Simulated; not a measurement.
## Electronic structure of C₂H₃LiN (charge +1) in real space

The calculation's input:

```
crystal:
  periodic: [false, false, false]
  atoms:
    - {symbol: Li, position_ang: [-0.551061, -0.610758, -3.309528]}
    - {symbol: C, position_ang: [0.170824, 0.189146, 1.025281]}
    - {symbol: C, position_ang: [-0.062100, -0.068692, -0.371198]}
    - {symbol: N, position_ang: [-0.247674, -0.273719, -1.484679]}
    - {symbol: H, position_ang: [-0.136153, 1.209326, 1.264731]}
    - {symbol: H, position_ang: [-0.407080, -0.514191, 1.628335]}
    - {symbol: H, position_ang: [1.233244, 0.068889, 1.246959]}
basis:
  gaussian: {orbitals: "def2-TZVPPD.json"}
total_charge: 1
hamiltonian: {xc: pbe0, dispersion: d4}
output: {orbitals: {seedname: orbitals}}
```

Command:

```sh
dft run in.yaml --threads 2 --pin off --events-out ev --progress --plain --max-ram 5222MiB
```

Geometry: PBE0-D4/def2-TZVP.

The calculation used an electronic-structure code, RKS PBE0-D4/def2-TZVPPD.

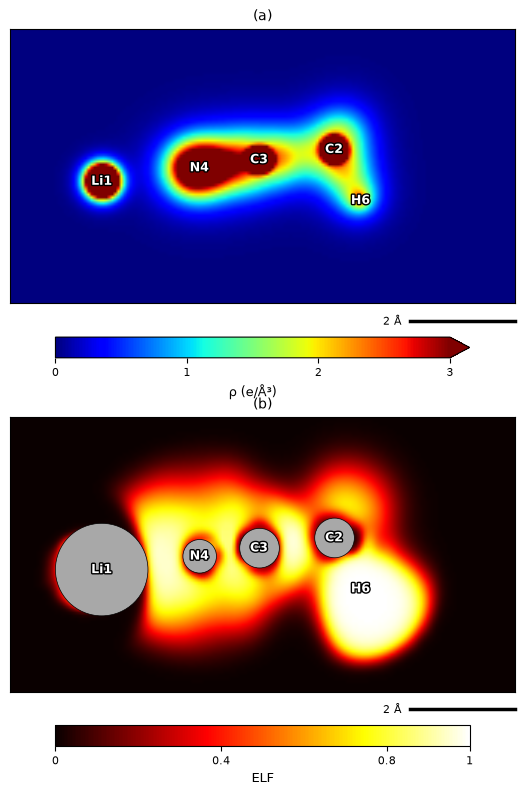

Figure 1. (a) electron density; (b) ELF on the plane of atoms C3, C2 and H6. Grey discs cover the atomic cores in the ELF map.

### Read the bonding off the picture.

- Atoms in the plane: Li, C, N and H.
- C–N (1.15 Å): the density is about 3.7 e/Å³ at the midpoint; the ELF peaks at about 0.85 between the atoms: a multiple bond.
- C–C (1.44 Å): ρ is about 1.9 e/Å³ halfway; the ELF peaks at about 0.95 between the atoms; a covalent bond.
- Li–N (1.88 Å): ρ at the midpoint is about 0.5 e/Å³; the ELF peaks at about 0.95 in the valence shell of N, 0.7 Å from its nucleus, and falls to about 0.10 next to Li; an ionic contact with no shared pair.
- C–H (1.09 Å): ρ at the midpoint is about 2 e/Å³; the ELF climbs to about 1 towards the hydrogen, as it does in any bond to H; an ordinary covalent bond to hydrogen.

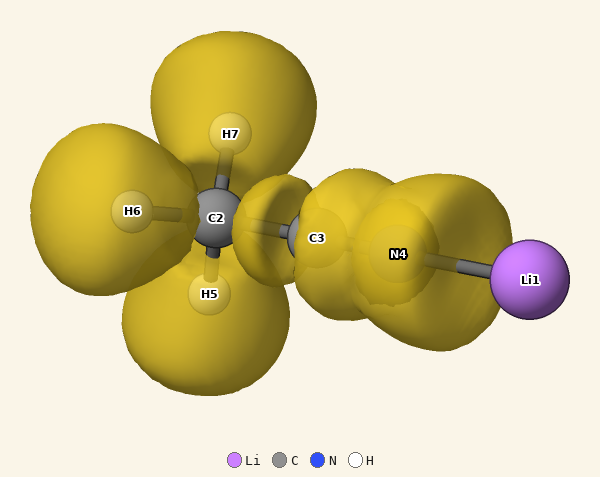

Figure 2. Isosurface of the ELF at 0.75 (yellow), seen at an oblique angle. Only the valence region is drawn (cores and ρ < 0.01 e/Å³ removed).

### Where are the electrons localised?

The surface consists of one region between bonded C–C atoms (shared pairs), three regions around hydrogen nuclei and one region on N in which the atom's valence shell and bonds are merged.

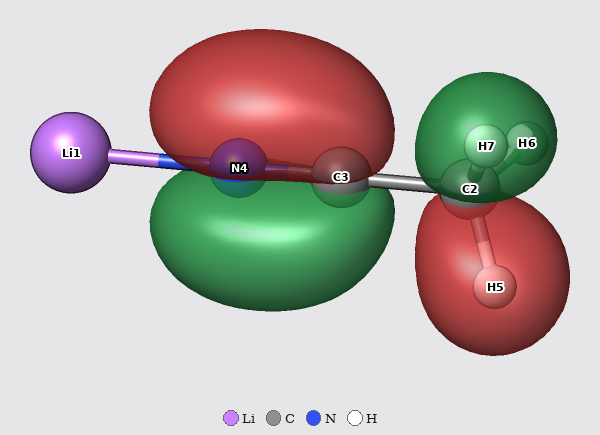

Figure 3. The HOMO at ±0.1 Å⁻³ᐟ² (green and red are the two phases), seen at a tilt.

### What is the character of this orbital?

By Hirshfeld shares it lies mainly on N4 (about 45 %), C3 (about 25 %) and C2 (about 15 %). It is one of a degenerate set, so its orientation is arbitrary. Its energy is −14.78 eV.

The PBE0-D4/def2-TZVPPD run behind this (7 atoms in its input) took 2.1 s (wall time) on 2 threads of Arm Neoverse V2. The host was shared, and the program was a development build.
